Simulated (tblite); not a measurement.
# Property calculation of CH4F2GeS

System: CH4F2GeS, SMILES C[S][GeH]([F])[F].
Method: GFN2-xTB, R-SCC (tblite 0.8.0).

The geometry was optimised with GFN2-xTB.

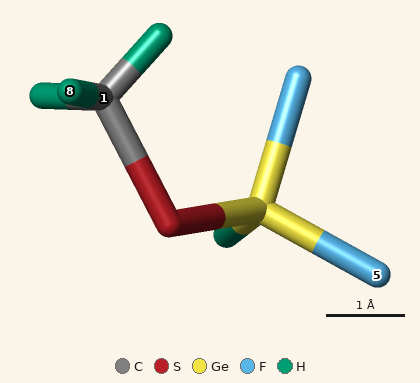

Fig. 1: The input geometry (stick view, seen at a tilt; atoms are numbered from 1 in the order of the input). Sticks mark near contacts.

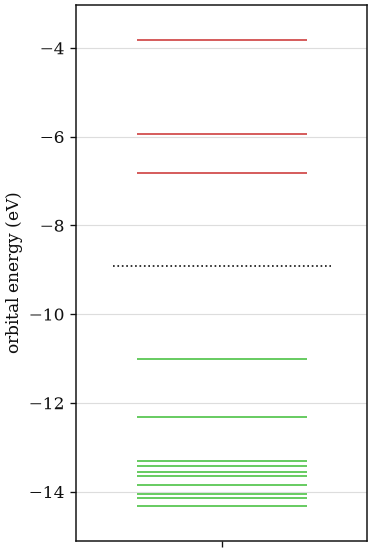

Fig. 2: Orbital energies near the frontier; the dotted line parts filled from empty levels, and levels within 0.02 eV of each other stand side by side. Highest filled −11.00 eV, lowest empty −6.82 eV, 4.18 eV apart.

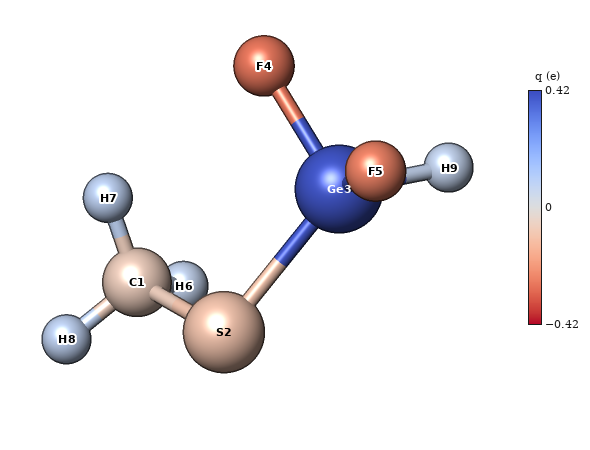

Fig. 3: Mulliken charges, as the colour of each atom (ball-and-stick view, seen at a tilt; atoms are numbered from 1 in the order of the input). By element: C −0.07, S −0.10, Ge +0.40, F −0.27 to −0.26 and H +0.07 to +0.08 e.

The input and output of the run follow.

Input (xtb_job.py)
```python
import json
import numpy as np
from tblite.interface import Calculator
from tblite.interface import symbols_to_numbers

symbols = list(map(str, np.loadtxt("start.xyz", skiprows=2, usecols=0, dtype=str, ndmin=1)))
numbers = np.array(symbols_to_numbers(symbols))
positions = np.loadtxt("start.xyz", skiprows=2, usecols=(1, 2, 3), ndmin=2) / 0.5291772

def energy(solvent=None):
    xtb = Calculator("GFN2-xTB", numbers, positions, charge=0, uhf=0)
    xtb.set("verbosity", 0)
    if solvent:
        xtb.add("gbsa-solvation", solvent)
    return xtb.singlepoint()

result = energy()
solvents = ["benzene", "thf", "acetonitrile", "toluene", "ch2cl2", "acetone", "chcl3", "water"]
runs = [energy(s) for s in solvents]
print(f"gas phase: E = {result.get('energy'):.8f} Eh, dipole {np.linalg.norm(result.get('dipole')) * 2.541746:.3f} D")
print("solvent          dG(solv)/kJ/mol   dipole/D")
for s, x in zip(solvents, runs):
    print(f"{s:<14} {(x.get('energy') - result.get('energy')) * 2625.4996:12.4f} {np.linalg.norm(x.get('dipole')) * 2.541746:12.3f}")
out = {k: np.asarray(result.get(k)).tolist() for k in ("energy", "gradient", "charges", "dipole", "orbital-energies", "orbital-occupations")}
out.update(symbols=symbols, positions=(positions * 0.529177210903).tolist(), state_energies=[float(x.get("energy")) for x in runs], state_dipoles=[float(np.linalg.norm(x.get("dipole"))) for x in runs])
json.dump(out, open("results.json", "w"))
```

File start.xyz
```
9

C      1.511257     0.328491     0.332910
S      0.627332     0.642184    -1.242609
Ge    -1.294283    -0.358868    -0.822158
F     -1.654831    -0.148349     0.888638
F     -2.604540     0.488337    -1.599300
H      1.814873    -0.711429     0.392236
H      0.882904     0.599193     1.175417
H      2.386139     0.969013     0.301686
H     -1.668851    -1.808571    -1.037570
```

Command:
```bash
python xtb_job.py
```

Output
```
gas phase: E = -18.92834924 Eh, dipole 4.053 D
solvent          dG(solv)/kJ/mol   dipole/D
benzene            -28.0392        4.446
thf                -29.8507        4.468
acetonitrile       -27.5144        4.500
toluene            -28.0392        4.446
ch2cl2             -31.1523        4.498
acetone            -28.5918        4.475
chcl3              -32.7442        4.528
water              -15.1184        4.596
```

Results in brief

| quantity | value |
| --- | --- |
| outcome | converged |
| total energy | −18.928349 hartree |
| basis functions | 34 |
| largest force | 0.005 eV/Å |
| HOMO | −11.00 eV |
| LUMO | −6.82 eV |
| dipole moment | 4.05 D |
| hardware | 1 thread of Arm Neoverse V1, 24 GiB of memory available, shared host |
| peak memory | 0.069 GiB |

Cost: the tblite run behind this (9 atoms in its input) took 0.2 s of wall time on one thread of Arm Neoverse V1. The machine was shared with other jobs, which can slow a run.
